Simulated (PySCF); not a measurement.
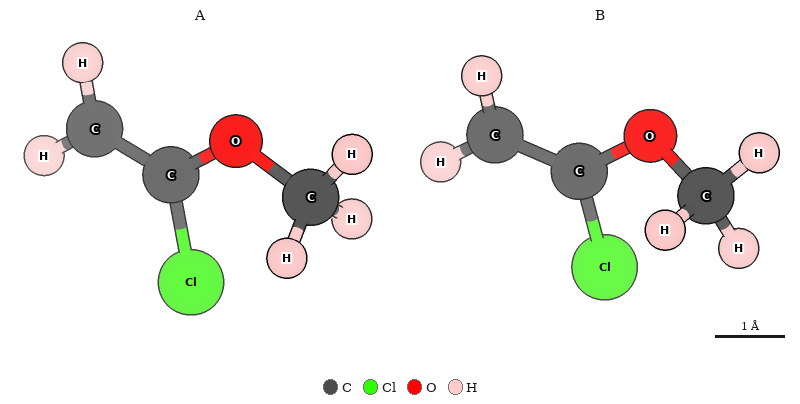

Two geometries of C$_{3}$H$_{5}$ClO, drawn at one scale. One is the start of a relaxation, the other its converged end. A ball-and-stick model, seen at a tilt.

These are results of PBE0-D3(BJ)/def2-SVP geometry optimisation, gas phase (PySCF), not measurements. 

> Which geometry has the lower energy?

Structure B is the relaxed one. The start comes from GFN2-xTB. Over 8 geometry steps the energy falls by 0.062 eV. The largest force component goes from 0.67 to 0.0094 eV/Å. An H atom moves most after the best rigid fit: 0.59 Å. Largest moves by element: H 0.59 Å, Cl 0.55 Å, O 0.40 Å, C 0.23 Å. Among the contacts that change: C–H 1.071 → 1.088 Å, C–Cl 1.742 → 1.754 Å, C–O 1.342 → 1.333 Å, C–H 1.088 → 1.097 Å. Among other motions, groups turn about C–O by about 40°.

The PBE0-D3(BJ)/def2-SVP geometry optimisation behind this (10 atoms in its input) took 48 s (wall time) on one thread (processor not recorded).
